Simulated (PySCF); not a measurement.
# Run report: CH4BrClFGaN (charge −1), geometry relaxation

- system: CH4BrClFGaN, charge −1, SMILES C[NH][Ga-]([F])([Cl])[Br]
- method: PBE0-D3(BJ)/ma-def2-SVP geometry optimisation, gas phase (PySCF 2.14.0)

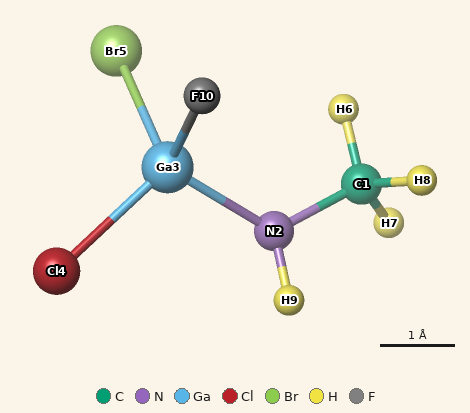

The starting structure (ball-and-stick view, seen at a tilt; atoms are numbered from 1 in the order of the input). Sticks mark near contacts.

Input:
```
{"job": {"xc": "PBE0", "basis": "ma-def2-SVP", "d3": "d3bj", "grid": 1, "kind": "geom"}, "charge": -1, "multiplicity": 1}
C     -1.112917    -0.633773    -0.163986
N     -0.052393     0.318017    -0.425379
Ga     1.239199     0.898838     0.814073
Cl     2.594244     2.272337    -0.112624
Br     2.252888    -1.042450     1.582239
H     -0.792855    -1.310728     0.630752
H     -1.322173    -1.238280    -1.059316
H     -2.056718    -0.164329     0.154887
H     -0.330828     0.973820    -1.146419
F      0.521968     1.657473     2.311897
```

The first line tells a small driver script what to run in PySCF; the rest is the geometry in Å.

Hardware: 1 CPU thread, shared host.

Launched with:
```bash
OMP_NUM_THREADS=1 python <driver script> task.json out
```

What the program printed:
```
step   0  E = -5152.85441945  max force = 0.029335
step   1  E = -5152.85810905  max force = 0.011806
step   2  E = -5152.85830335  max force = 0.007092
step   3  E = -5152.85886906  max force = 0.003644
step   4  E = -5152.85895436  max force = 0.002121
step   5  E = -5152.85897545  max force = 0.002047
step   6  E = -5152.85908206  max force = 0.000798
step   7  E = -5152.85907711  max force = 0.000581
step   8  E = -5152.85906433  max force = 0.000306
step   9  E = -5152.85907003  max force = 0.000155
step  10  E = -5152.85907359  max force = 0.000188
step  11  E = -5152.85907573  max force = 0.000311
optimisation converged
```

Trajectory as extended XYZ (Å, eV, eV/Å), 12 frames, from step=0 to step=11:
```
10
Properties=species:S:1:pos:R:3:forces:R:3 step=0 energy=-140216.31071
C    -1.1129   -0.6338   -0.1640    0.7152   0.6132  -0.1398
N    -0.0524    0.3180   -0.4254   -0.2148   0.0225  -0.0384
Ga    1.2392    0.8988    0.8141   -1.5084  -0.5162   0.2397
Cl    2.5942    2.2723   -0.1126    0.7723   0.8313  -0.4973
Br    2.2529   -1.0425    1.5822    0.4350  -0.6189   0.3634
H    -0.7929   -1.3107    0.6308    0.0068  -0.2933   0.2119
H    -1.3222   -1.2383   -1.0593   -0.1421  -0.2565  -0.1443
H    -2.0567   -0.1643    0.1549   -0.3207   0.0332   0.1420
H    -0.3308    0.9738   -1.1464    0.1584   0.1371  -0.0188
F     0.5220    1.6575    2.3119    0.0983   0.0475  -0.1185
10
Properties=species:S:1:pos:R:3:forces:R:3 step=1 energy=-140216.41111
C    -1.0307   -0.6175   -0.3383   -0.1979  -0.1898   0.0454
N     0.0611    0.2981   -0.4890    0.0141   0.0441   0.1103
Ga    1.0691    0.8271    0.9921    0.6071   0.1877  -0.4801
Cl    2.6029    2.3091    0.1566   -0.2838  -0.2665   0.2657
Br    2.1448   -1.0825    1.9515   -0.1325   0.1822   0.0139
H    -0.7609   -1.3882    0.4069   -0.0264   0.0059  -0.0785
H    -1.2605   -1.1643   -1.2778    0.0226   0.0317   0.0222
H    -1.9887   -0.1682    0.0155    0.0568  -0.0258  -0.0401
H    -0.1225    1.0394   -1.1579    0.0375  -0.0039   0.0015
F     0.2054    1.6682    2.3278   -0.0975   0.0345   0.1396
10
Properties=species:S:1:pos:R:3:forces:R:3 step=2 energy=-140216.41640
C    -0.8474   -0.7549   -0.5100   -0.2852  -0.0295   0.3647
N     0.0631    0.3428   -0.3982    0.0215  -0.0642  -0.3396
Ga    0.8781    0.9643    1.1403    0.3632   0.1814   0.0020
Cl    2.4107    2.4896    0.4430   -0.2275  -0.2124   0.1550
Br    1.9079   -0.8439    2.3243   -0.0752   0.1140  -0.1079
H    -0.5744   -1.5356    0.2244   -0.0082   0.0153  -0.0674
H    -0.8394   -1.2473   -1.5034    0.1067   0.0929  -0.0026
H    -1.9132   -0.4939   -0.2888    0.1097  -0.0625  -0.0912
H     0.0377    0.9992   -1.1703   -0.0319  -0.0181   0.0278
F    -0.1960    1.8085    2.3242    0.0268  -0.0169   0.0592
10
Properties=species:S:1:pos:R:3:forces:R:3 step=3 energy=-140216.43179
C    -0.9051   -0.7507   -0.4302    0.0061   0.0557  -0.0394
N     0.0223    0.3437   -0.4271    0.0728  -0.0269   0.0151
Ga    0.9598    0.9787    1.0483   -0.1688  -0.0050   0.1874
Cl    2.4428    2.4983    0.3733    0.0281   0.0040  -0.0464
Br    1.9929   -0.8515    2.1681    0.0284  -0.0044  -0.0498
H    -0.6041   -1.5041    0.3169    0.0281   0.0158   0.0277
H    -0.9269   -1.2770   -1.4066    0.0108   0.0049   0.0268
H    -1.9568   -0.4742   -0.1918   -0.0100   0.0028   0.0088
H    -0.0666    0.9790   -1.2105   -0.0497   0.0035  -0.0065
F    -0.0302    1.7873    2.3441    0.0542  -0.0503  -0.1237
10
Properties=species:S:1:pos:R:3:forces:R:3 step=4 energy=-140216.43411
C    -0.9147   -0.7518   -0.3783    0.0476   0.0460  -0.0832
N     0.0262    0.3302   -0.4486    0.0176  -0.0537   0.0298
Ga    0.9762    0.9861    1.0124   -0.0134  -0.1091  -0.0929
Cl    2.4519    2.4957    0.3041    0.0375   0.0472  -0.0201
Br    2.0567   -0.8424    2.0821   -0.0031  -0.0139   0.0281
H    -0.5890   -1.4845    0.3787    0.0231   0.0097   0.0196
H    -0.9770   -1.3056   -1.3369   -0.0122  -0.0286   0.0032
H    -1.9529   -0.4575   -0.1086   -0.0280   0.0087   0.0222
H    -0.1359    0.9721   -1.2151   -0.0132   0.0277   0.0064
F    -0.0136    1.7805    2.2972   -0.0560   0.0659   0.0871
10
Properties=species:S:1:pos:R:3:forces:R:3 step=5 energy=-140216.43469
C    -0.8828   -0.7668   -0.3814   -0.0098  -0.0392  -0.0658
N     0.0621    0.3094   -0.4824    0.0090   0.0321   0.1053
Ga    0.9489    0.9918    1.0125    0.0248   0.0140  -0.0674
Cl    2.4346    2.5082    0.3173   -0.0104   0.0104   0.0182
Br    2.0249   -0.8249    2.1075   -0.0216   0.0073   0.0236
H    -0.5349   -1.4963    0.3699    0.0049   0.0158  -0.0014
H    -0.9730   -1.3257   -1.3347   -0.0179  -0.0191  -0.0031
H    -1.9126   -0.4704   -0.0817   -0.0111   0.0063   0.0152
H    -0.1652    0.9849   -1.2042   -0.0029   0.0087   0.0131
F    -0.0802    1.8061    2.2656    0.0350  -0.0362  -0.0376
10
Properties=species:S:1:pos:R:3:forces:R:3 step=6 energy=-140216.43759
C    -0.8942   -0.7652   -0.3872   -0.0093  -0.0295   0.0273
N     0.0470    0.3154   -0.4690   -0.0121   0.0280  -0.0394
Ga    0.9659    0.9821    1.0072    0.0351   0.0410   0.0329
Cl    2.4520    2.4967    0.3026   -0.0177  -0.0237   0.0137
Br    2.0223   -0.8363    2.1184    0.0005   0.0037  -0.0134
H    -0.5422   -1.5027    0.3546   -0.0101   0.0071  -0.0088
H    -0.9867   -1.3133   -1.3470    0.0005   0.0068  -0.0037
H    -1.9244   -0.4753   -0.0792    0.0102  -0.0021   0.0008
H    -0.1797    1.0021   -1.1805   -0.0059  -0.0129   0.0061
F    -0.0382    1.8136    2.2682    0.0090  -0.0185  -0.0153
10
Properties=species:S:1:pos:R:3:forces:R:3 step=7 energy=-140216.43745
C    -0.9040   -0.7598   -0.3738   -0.0090  -0.0004   0.0128
N     0.0356    0.3217   -0.4752    0.0005   0.0005  -0.0159
Ga    0.9845    0.9762    0.9895   -0.0117   0.0161   0.0299
Cl    2.4678    2.4884    0.2847   -0.0003  -0.0072   0.0011
Br    2.0428   -0.8515    2.0814    0.0061   0.0017  -0.0093
H    -0.5362   -1.4981    0.3587   -0.0009  -0.0038  -0.0033
H    -1.0190   -1.3059   -1.3324    0.0018   0.0052  -0.0028
H    -1.9263   -0.4692   -0.0417    0.0086  -0.0054   0.0006
H    -0.2171    1.0162   -1.1699   -0.0023  -0.0034  -0.0028
F    -0.0064    1.7983    2.2673    0.0072  -0.0034  -0.0103
10
Properties=species:S:1:pos:R:3:forces:R:3 step=8 energy=-140216.43711
C    -0.9013   -0.7642   -0.3713    0.0010   0.0109  -0.0019
N     0.0321    0.3231   -0.4755    0.0061  -0.0029   0.0079
Ga    0.9816    0.9820    0.9884   -0.0072  -0.0157  -0.0096
Cl    2.4643    2.4933    0.2841    0.0058   0.0050  -0.0056
Br    2.0475   -0.8457    2.0729    0.0006  -0.0014   0.0017
H    -0.5252   -1.5037    0.3556    0.0060  -0.0035  -0.0007
H    -1.0195   -1.3062   -1.3317   -0.0001   0.0011  -0.0014
H    -1.9226   -0.4802   -0.0314   -0.0005  -0.0032   0.0023
H    -0.2279    1.0160   -1.1691   -0.0023   0.0010  -0.0029
F    -0.0072    1.8020    2.2666   -0.0095   0.0086   0.0101
10
Properties=species:S:1:pos:R:3:forces:R:3 step=9 energy=-140216.43726
C    -0.9031   -0.7617   -0.3726    0.0023   0.0060  -0.0003
N     0.0340    0.3224   -0.4752    0.0050  -0.0009   0.0058
Ga    0.9827    0.9792    0.9899   -0.0080  -0.0075  -0.0053
Cl    2.4667    2.4898    0.2854    0.0038   0.0021  -0.0032
Br    2.0457   -0.8489    2.0763    0.0018  -0.0003  -0.0006
H    -0.5322   -1.5006    0.3576    0.0043  -0.0031  -0.0017
H    -1.0186   -1.3059   -1.3322   -0.0009   0.0016  -0.0014
H    -1.9250   -0.4741   -0.0379   -0.0003  -0.0025   0.0027
H    -0.2216    1.0157   -1.1700   -0.0022  -0.0006  -0.0025
F    -0.0068    1.8005    2.2673   -0.0058   0.0053   0.0065
10
Properties=species:S:1:pos:R:3:forces:R:3 step=10 energy=-140216.43736
C    -0.9038   -0.7605   -0.3732    0.0008   0.0026   0.0024
N     0.0349    0.3220   -0.4752    0.0040  -0.0001   0.0010
Ga    0.9835    0.9777    0.9901   -0.0097   0.0007   0.0040
Cl    2.4677    2.4884    0.2855    0.0023  -0.0010  -0.0013
Br    2.0443   -0.8506    2.0785    0.0036   0.0004  -0.0036
H    -0.5351   -1.4990    0.3586    0.0029  -0.0031  -0.0024
H    -1.0184   -1.3058   -1.3322   -0.0008   0.0024  -0.0017
H    -1.9259   -0.4712   -0.0405    0.0007  -0.0025   0.0026
H    -0.2189    1.0158   -1.1703   -0.0023  -0.0018  -0.0025
F    -0.0065    1.7996    2.2674   -0.0017   0.0024   0.0015
10
Properties=species:S:1:pos:R:3:forces:R:3 step=11 energy=-140216.43742
C    -0.9040   -0.7601   -0.3735   -0.0025   0.0006   0.0064
N     0.0353    0.3219   -0.4753    0.0026   0.0001  -0.0060
Ga    0.9840    0.9768    0.9899   -0.0110   0.0085   0.0160
Cl    2.4679    2.4882    0.2851    0.0010  -0.0042   0.0000
Br    2.0433   -0.8512    2.0801    0.0051   0.0011  -0.0065
H    -0.5360   -1.4984    0.3588    0.0014  -0.0032  -0.0030
H    -1.0186   -1.3058   -1.3323    0.0001   0.0035  -0.0021
H    -1.9262   -0.4699   -0.0413    0.0031  -0.0032   0.0020
H    -0.2177    1.0160   -1.1702   -0.0025  -0.0028  -0.0025
F    -0.0064    1.7989    2.2673    0.0027  -0.0004  -0.0043
```

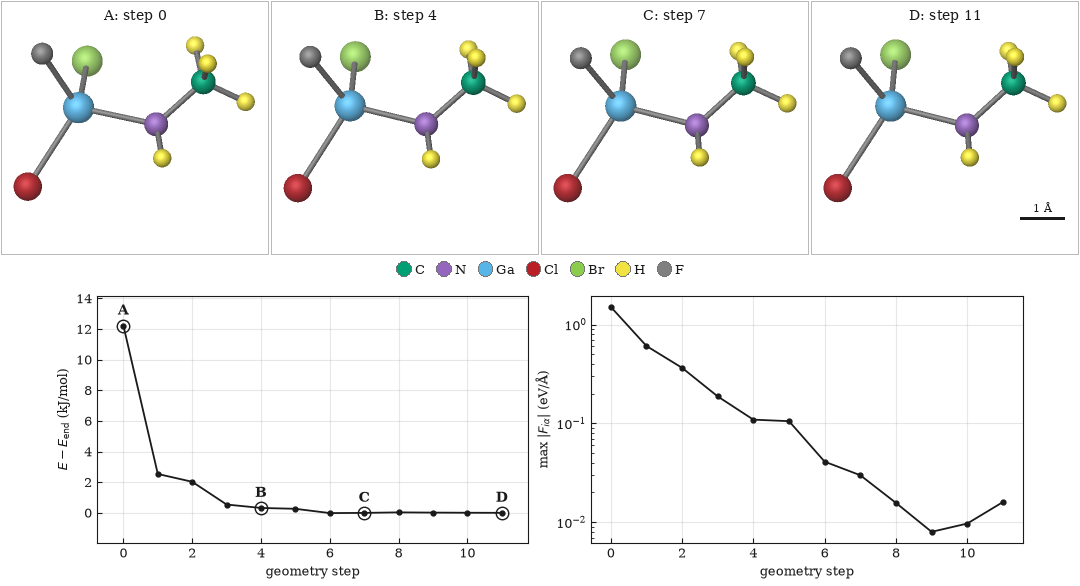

Frames of the relaxation (ball-and-stick view, seen at a tilt) above the curves, on which the letters mark them (steps are counted from 0).

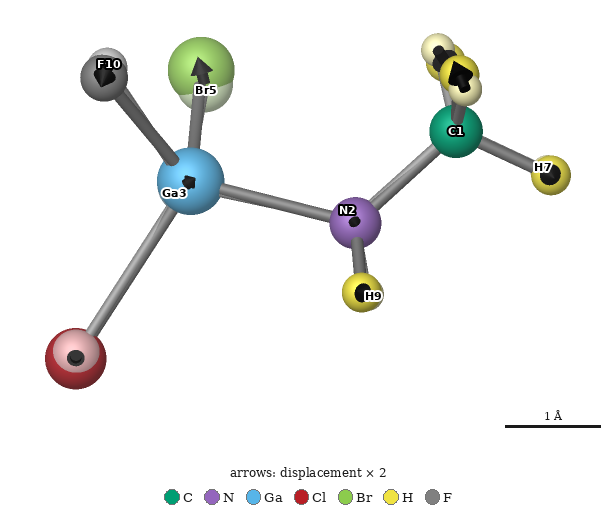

Start (faint) and end (solid) with the displacements as black arrows, magnified 2 times (ball-and-stick view, seen at a tilt). The two geometries are laid on each other by the best rigid fit. Over 11 geometry steps the energy falls by 12.2 kJ/mol. The largest force component goes from 1.5 to 0.016 eV/Å. H6 moves most after the best rigid fit: 0.22 Å. Largest moves by element: H 0.22 Å, Br 0.15 Å, F 0.14 Å, Cl 0.09 Å, Ga 0.07 Å, N 0.04 Å. Distances before and after: Ga3–Cl4 2.140 → 2.232 Å, Ga3–Br5 2.321 → 2.377 Å, N2–Ga3 1.882 → 1.864 Å, C1–N2 1.449 → 1.436 Å. Among the angles that change: Cl4–Ga3–F10 109.7° → 106.2°, N2–Ga3–Br5 105.0° → 108.5°, C1–N2–Ga3 125.9° → 122.8°. (Atoms are counted from 1 in the order of the input.)

Results in brief:

| quantity | value |
| --- | --- |
| outcome | converged |
| total energy | −5152.859076 hartree |
| point group | C1 |
| wall time | 86 s |
| peak memory | 0.77 GiB |

Hardware: one thread of AMD EPYC 9R45. The machine was shared with other jobs.
